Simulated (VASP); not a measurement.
# Adsorption sites of O on Ir(111)

Aim: adsorption energies of O on the high-symmetry sites of Ir(111), at a coverage of 1/4.

Calculated with VASP 6.6.1; RPBE; plane waves and PAW (Ir), in the first sound run; inputs show where later runs differ.

## (1) The starting structure

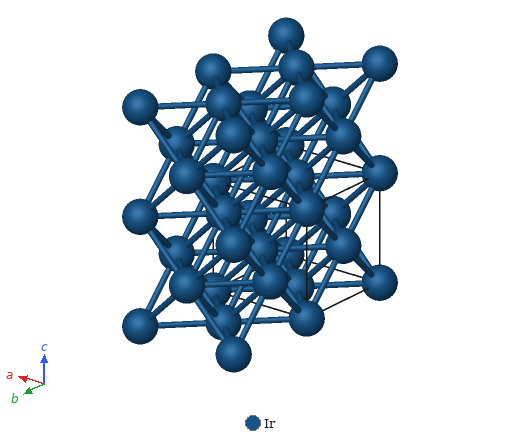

The starting structure, seen from a free direction (iridium blue). 1×2×2 cells are drawn. This picture shows the conventional cell, with its axes. Some periodic images of atoms are drawn too.

## (2) The bulk reference, job relaxation, k-mesh 17×17×17

The bulk crystal is relaxed first, so that the slabs are cut at this functional's lattice.

Input file INCAR:

```
SYSTEM = Ir
PREC = Accurate
ENCUT = 570
EDIFF = 1E-06
NELM = 120
ISMEAR = 1
SIGMA = 0.15
LREAL = .FALSE.
ALGO = Normal
GGA = RP
NBANDS = 10
LASPH = .TRUE.
LORBIT = 11
LWAVE = .FALSE.
LCHARG = .FALSE.
KPAR = 4
IBRION = 2
NSW = 30
ISIF = 3
EDIFFG = -0.01
POTIM = 0.4
```

Input file POSCAR:

```
Ir
1.0
    0.0000000000      1.9200000000      1.9200000000
    1.9200000000      0.0000000000      1.9200000000
    1.9200000000      1.9200000000      0.0000000000
Ir
1
Direct
    0.0000000000      0.0000000000      0.0000000000
```

Input file KPOINTS:

```
Automatic mesh
0
Gamma
17 17 17
0 0 0
```

Potentials, in the order of the species: Ir (PBE family, release 64).

On the command line:

```bash
$ mpirun -np 4 vasp_std
```

What it wrote:

```text
[banner, memory and clock lines left out]
running    4 mpi-ranks, on    1 nodes
 distrk:  each k-point on    1 cores,    4 groups
 distr:  one band on    1 cores,    1 groups

 POSCAR found type information on POSCAR Ir
 POSCAR found :  1 types and       1 ions
|                                                                             |
|               ----> ADVICE to this user running VASP <----                  |
|                                                                             |
|     You enforced a specific xc type in the INCAR file but a different       |
|     [... a line on the potential file left out ...]
|     I HOPE YOU KNOW WHAT YOU ARE DOING!                                     |
|                                                                             |

 LDA part: xc-table for (Slater+PW92), standard interpolation
 POSCAR, INCAR and KPOINTS ok, starting setup
 FFT: planning ... GRIDC
 FFT: planning ... GRID_SOFT
 FFT: planning ... GRID
 WAVECAR not read
 entering main loop
       N       E                     dE             d eps       ncg     rms          rms(c)
DAV:   1     0.532649409684E+02    0.53265E+02   -0.46805E+03  3308   0.888E+02
DAV:   2    -0.772510177954E+01   -0.60990E+02   -0.58065E+02  3392   0.205E+02
DAV:   3    -0.867933653183E+01   -0.95423E+00   -0.95087E+00  3888   0.316E+01
DAV:   4    -0.868812494594E+01   -0.87884E-02   -0.87854E-02  3732   0.276E+00
DAV:   5    -0.868829904658E+01   -0.17410E-03   -0.17410E-03  3816   0.373E-01    0.149E+01
DAV:   6    -0.825974409763E+01    0.42855E+00   -0.72879E-01  3678   0.106E+01    0.629E+00
DAV:   7    -0.817519534747E+01    0.84549E-01   -0.26354E-01  3900   0.589E+00    0.148E+00
DAV:   8    -0.817281306379E+01    0.23823E-02   -0.21264E-03  3594   0.498E-01    0.111E+00
DAV:   9    -0.816943835463E+01    0.33747E-02   -0.25016E-03  3762   0.696E-01    0.180E-02
DAV:  10    -0.816944544428E+01   -0.70896E-05   -0.15424E-05  4616   0.389E-02    0.289E-02
DAV:  11    -0.816944636646E+01   -0.92218E-06   -0.14942E-06  2706   0.157E-02
   1 F= -.81694464E+01 E0= -.81694103E+01  d E =-.816945E+01
 curvature:   0.00 expect dE= 0.000E+00 dE for cont linesearch  0.000E+00
 trial: gam= 0.00000 g(F)=  0.573E-68 g(S)=  0.165E+00 ort = 0.000E+00 (trialstep = 0.100E+01)
 search vector abs. value=  0.165E+00
 bond charge predicted
       N       E                     dE             d eps       ncg     rms          rms(c)
DAV:   1    -0.905874897820E+01   -0.88930E+00   -0.31051E+01  3582   0.776E+01    0.663E+00
DAV:   2    -0.812212677464E+01    0.93662E+00   -0.28444E+00  3622   0.194E+01    0.426E+00
DAV:   3    -0.805799025070E+01    0.64137E-01   -0.23751E-01  4492   0.482E+00    0.255E+00
DAV:   4    -0.805716858257E+01    0.82167E-03   -0.80591E-03  3782   0.513E-01    0.755E-01
DAV:   5    -0.805760540368E+01   -0.43682E-03   -0.10252E-03  3952   0.263E-01    0.666E-02
DAV:   6    -0.805766057052E+01   -0.55167E-04   -0.25991E-05  3978   0.333E-02    0.793E-03
DAV:   7    -0.805766013835E+01    0.43217E-06   -0.52925E-07  2830   0.857E-03
   2 F= -.80576601E+01 E0= -.80577852E+01  d E =0.111786E+00
[...]
3 F= -.81909257E+01 E0= -.81909166E+01  d E =-.214794E-01
 curvature:  -0.16 expect dE=-0.312E-04 dE for cont linesearch -0.312E-04
 ZBRENT: interpolating
 opt :   0.2690  next Energy=    -8.190952 (dE=-0.215E-01)
 bond charge predicted
       N       E                     dE             d eps       ncg     rms          rms(c)
DAV:   1    -0.819103844274E+01   -0.11358E-03   -0.27123E-03  3590   0.738E-01    0.756E-02
DAV:   2    -0.819096407873E+01    0.74364E-04   -0.17463E-04  3628   0.161E-01    0.270E-02
DAV:   3    -0.819095724269E+01    0.68360E-05   -0.31127E-05  3970   0.597E-02    0.102E-02
DAV:   4    -0.819095784171E+01   -0.59901E-06   -0.88636E-07  2480   0.946E-03
   4 F= -.81909578E+01 E0= -.81909476E+01  d E =-.215115E-01
 curvature:  -0.13 expect dE=-0.424E-06 dE for cont linesearch -0.424E-06
 trial: gam= 0.00000 g(F)=  0.586E-65 g(S)=  0.315E-05 ort =-0.722E-03 (trialstep = 0.854E+00)
 search vector abs. value=  0.315E-05
 reached required accuracy - stopping structural energy minimisation
```

Run time: 15 s. Hardware: 4 MPI ranks of AMD EPYC 9R45, shared host; peak memory 0.61 GiB; 59 s of CPU time.

Lines that name or quote the potential files are left out of all logs, and their timing lines are given in words.

From OUTCAR (step 2):

```text
ion  position               nearest neighbor table
   1  0.000  0.000  0.000-

  LATTYP: Found a face centered cubic cell.
 ALAT       =     3.8400000000

 Subroutine GETGRP returns: Found 48 space group operations
 (whereof 48 operations were pure point group operations)

The static configuration has the point symmetry O_h .

 Found    165 irreducible k-points:

   k-points           NKPTS =    165   k-points in BZ     NKDIM =    165   number of bands    NBANDS=     10

   dimension x,y,z NGX =    24 NGY =   24 NGZ =   24
   dimension x,y,z NGXF=    48 NGYF=   48 NGZF=   48

   ENCUT  =  570.0 eV  41.89 Ry    6.47 a.u.   5.29  5.29  5.29*2*pi/ulx,y,z

   NELECT =       9.0000    total number of electrons

 k-points in reciprocal lattice and weights: Automatic mesh
   0.00000000  0.00000000  0.00000000       0.000
   0.05882353  0.00000000  0.00000000       0.002
   0.11764706  0.00000000  0.00000000       0.002
   0.17647059  0.00000000  0.00000000       0.002
   0.23529412  0.00000000  0.00000000       0.002
   0.29411765  0.00000000  0.00000000       0.002
   0.35294118  0.00000000  0.00000000       0.002
   0.41176471  0.00000000  0.00000000       0.002
   0.47058824  0.00000000  0.00000000       0.002
[...]
-0.29411765  0.47058824  0.17647059       0.005
  -0.29411765  0.47058824  0.23529412       0.005

 average (electrostatic) potential at core
       1 -49.2660

 E-fermi :   9.7295

 k-point     1 :       0.0000    0.0000    0.0000
  band No.  band energies     occupation
    ...
      2       6.1762      2.00000
      3       6.1762      2.00000
      4       6.1762      2.00000
      5       8.6957      2.00000
      6       8.6957      2.00000
      7      24.2068      0.00000
      8      29.5891      0.00000
      9      29.5891      0.00000
     10      29.5891      0.00000

 k-point     2 :       0.0588    0.0000    0.0000
  band No.  band energies     occupation
    ...
      2       6.0990      2.00000
      3       6.2397      2.00000
      4       6.2397      2.00000
      5       8.6558      2.00000
      6       8.6558      2.00000
      7      24.4578      0.00000
      8      28.7793      0.00000
      9      29.8280      0.00000
     10      29.8280      0.00000

 k-point     3 :       0.1176    0.0000    0.0000
  band No.  band energies     occupation
    ...
      2       5.9042      2.00000
      3       6.4026      2.00000
      4       6.4026      2.00000
      5       8.5737      2.00000
      6       8.5737      2.00000
      7      25.1376      0.00000
      8      27.2267      0.00000
      9      30.5192      0.00000
     10      30.5192      0.00000

  Total       -0.0052169     -0.0052169     -0.0052169      0.0000000     -0.0000000      0.0000000
  in kB       -0.5690163     -0.5690163     -0.5690163      0.0000000     -0.0000000      0.0000000
  external PRESSURE =      -0.5690163 kB  Pullay stress =       0.0000000 kB

  energy-cutoff  :      570.00
  volume of cell :       14.69
      direct lattice vectors                 reciprocal lattice vectors
     0.000000000  1.943814476  1.943814476    -0.257226194  0.257226194  0.257226194
     1.943814476  0.000000000  1.943814476     0.257226194 -0.257226194  0.257226194
     1.943814476  1.943814476  0.000000000     0.257226194  0.257226194 -0.257226194

 POSITION                                       TOTAL-FORCE (eV/Angst)
 -----------------------------------------------------------------------------------
      0.00000      0.00000      0.00000         0.000000     -0.000000      0.000000
 -----------------------------------------------------------------------------------
    total drift:                               -0.000000      0.000000      0.000000

  FREE ENERGIE OF THE ION-ELECTRON SYSTEM (eV)
  ---------------------------------------------------
  free  energy   TOTEN  =        -8.1909578417 eV

  energy  without entropy=       -8.1909272233  energy(sigma->0) =       -8.19094764

 reached required accuracy - stopping structural energy minimisation

 total charge
# of ion       s       p       d       tot
------------------------------------------
    1        0.655   0.694   6.927   8.276

[... 3 further parts left out ...]
```

CONTCAR:

```
Ir
   1.00000000000000
     0.0000000000000000    1.9438144757335025    1.9438144757335025
     1.9438144757335025    0.0000000000000000    1.9438144757335025
     1.9438144757335025    1.9438144757335025    0.0000000000000000
  Ir
     1
Direct
     0.0000000000000000    0.0000000000000000    0.0000000000000000
```

This run has no spin polarisation. Its electron count is odd, so without a moment it is a metal by construction. The PAW data sets were made with PBE, which is usual practice but a small mismatch for other functionals. The run keeps the 48 symmetry operations of its start, so it cannot find a distortion of lower symmetry.

Step by step:

```
step  energy less that of the first step (eV)  largest force (eV/Å)  pressure (GPa)  volume (Å³)
   1                                   0.0000                0.0000           13.52        14.16
   2                                   0.1118                0.0000          -25.35        16.21
   3                                  -0.0215                0.0000           -0.45        14.71
   4                                  -0.0215                0.0000           -0.06        14.69
```

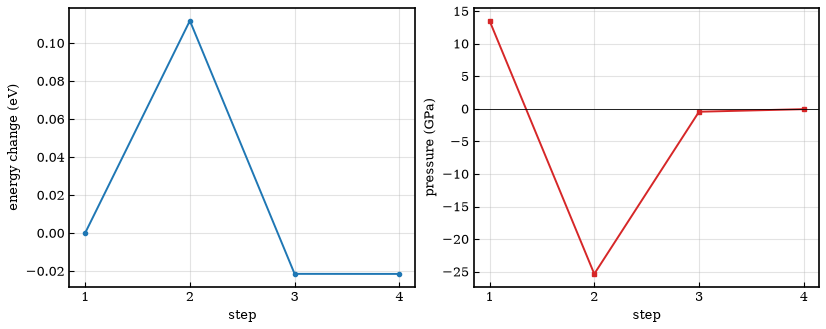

Energy and pressure along the relaxation.

```
conventional cell, symmetrised  before  after  change
                         a (Å)   3.840  3.888  +1.2 %
                         b (Å)   3.840  3.888  +1.2 %
                         c (Å)   3.840  3.888  +1.2 %
              volume (Å³/atom)   14.16  14.69  +3.8 %
```

The relaxed structure:

```
Ir
1.0
     0.00000    1.94381    1.94381
     1.94381    0.00000    1.94381
     1.94381    1.94381    0.00000
Ir
1
Direct
  0.00000 0.00000 0.00000
```

This step gave:

| Item | Value |
| --- | --- |
| electronic cycles | 29 |
| electrons | 9 |
| free energy (TOTEN) | -8.191 eV |
| Fermi energy | 9.729 eV |
| metallic | yes |

The run ended after 4 ionic steps, 0.022 eV below its first step, once forces and stress met EDIFFG = -0.01.

Energy at zero smearing: -8.19095 eV.

## (3) The bulk reference, job self-consistent run, k-mesh 20×20×20

Input file INCAR:

```
SYSTEM = Ir
PREC = Normal
ENCUT = 440
EDIFF = 1E-06
NELM = 120
ISMEAR = 1
SIGMA = 0.15
LREAL = .FALSE.
ALGO = Fast
GGA = RP
NBANDS = 10
LASPH = .TRUE.
LORBIT = 11
LWAVE = .FALSE.
LCHARG = .FALSE.
KPAR = 4
```

Input file POSCAR:

```
Ir
1.0
    0.0000000000      1.9438144757      1.9438144757
    1.9438144757      0.0000000000      1.9438144757
    1.9438144757      1.9438144757      0.0000000000
Ir
1
Direct
    0.0000000000      0.0000000000      0.0000000000
```

Input file KPOINTS:

```
Automatic mesh
0
Gamma
20 20 20
0 0 0
```

On the command line:

```bash
$ mpirun -np 4 vasp_std
```

What it wrote:

```text
[banner, memory and clock lines left out]
running    4 mpi-ranks, on    1 nodes
[...]
[... a notice as in an earlier step ...]

 LDA part: xc-table for (Slater+PW92), standard interpolation
 POSCAR, INCAR and KPOINTS ok, starting setup
[...]
entering main loop
       N       E                     dE             d eps       ncg     rms          rms(c)
DAV:   1     0.410286407299E+02    0.41029E+02   -0.39337E+03  5288   0.704E+02
DAV:   2    -0.793274950619E+01   -0.48961E+02   -0.45896E+02  5258   0.179E+02
DAV:   3    -0.871815697031E+01   -0.78541E+00   -0.78308E+00  5950   0.275E+01
DAV:   4    -0.872522829288E+01   -0.70713E-02   -0.70705E-02  5768   0.247E+00
[...]
RMM:  12    -0.819336938692E+01   -0.39617E-05   -0.36980E-05  6508   0.445E-02    0.807E-02
RMM:  13    -0.819336272668E+01    0.66602E-05   -0.19804E-05  5553   0.444E-02    0.100E-02
RMM:  14    -0.819336285635E+01   -0.12967E-06   -0.37764E-06  6040   0.186E-02
   1 F= -.81933629E+01 E0= -.81940002E+01  d E =0.191199E-02
```

The job ended after 4 s (4 MPI ranks; peak memory 0.44 GiB; 14 s of CPU time).

From OUTCAR (step 3):

```text
  Total       -0.0269438     -0.0269438     -0.0269438      0.0000000     -0.0000000      0.0000000
  in kB       -2.9388340     -2.9388340     -2.9388340      0.0000000     -0.0000000      0.0000000
  external PRESSURE =      -2.9388340 kB  Pullay stress =       0.0000000 kB

 POSITION                                       TOTAL-FORCE (eV/Angst)
 -----------------------------------------------------------------------------------
      0.00000      0.00000      0.00000        -0.000000     -0.000000     -0.000000
 -----------------------------------------------------------------------------------
    total drift:                               -0.000000     -0.000000     -0.000000

  FREE ENERGIE OF THE ION-ELECTRON SYSTEM (eV)
  ---------------------------------------------------
  free  energy   TOTEN  =        -8.1933628564 eV

  energy  without entropy=       -8.1952748510  energy(sigma->0) =       -8.19400019

[... 3 further parts left out ...]
[key lines of the parts left out:]
E-fermi :   9.7781
```

This step gave:

- electronic cycles: 14
- free energy (TOTEN): -8.193 eV
- energy at zero smearing: -8.194 eV
- Fermi energy: 9.778 eV

Energy at zero smearing: -8.19400 eV.

The run ends at a pressure of -0.29 GPa.

(Part 1 of 7 ends here.)

[Lines on the potential files, build, host, timing and source positions are cut from VASP's logs without a mark.]

[Logs are printed without paths, hosts, clocks, repeated set-up lines and the standing remarks that a program may print on its own settings, such as how far it seeks lower states.]

[Hosts, paths, dates, database ids (printed as entryN), source tags and the programs' standing remarks are cut or masked in the printed files.]

[Runs that stopped without an error message from VASP are left out.]

[In band tables of VASP the shares of atoms and orbitals are scaled to a sum of 1 inside the atoms' spheres.]
